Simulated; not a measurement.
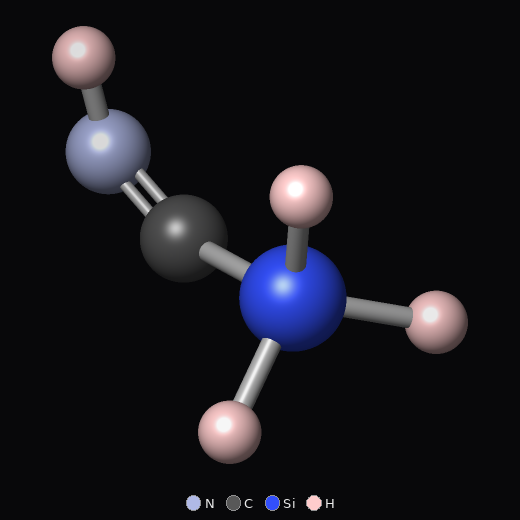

State: neutral, doublet. The computed structure is the end point of a PBE0-D4/def2-TZVP optimisation. No frequency run is at hand to confirm it as a minimum.

Give the structural formula.

SMILES: [H]/N=[C]\[SiH3]

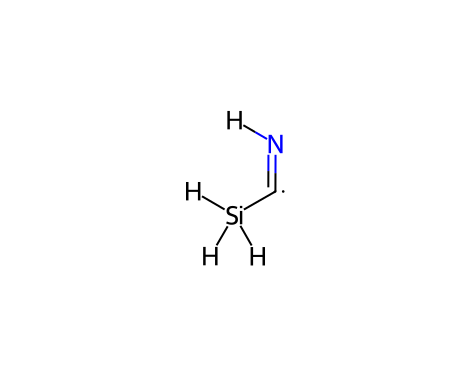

Cost: the PBE0-D4/def2-TZVP relaxation behind this (7 atoms in its input) needed 22 s (wall time) on 2 threads of Arm Neoverse V2. The host was shared, so the time is rough. The program was a development build.
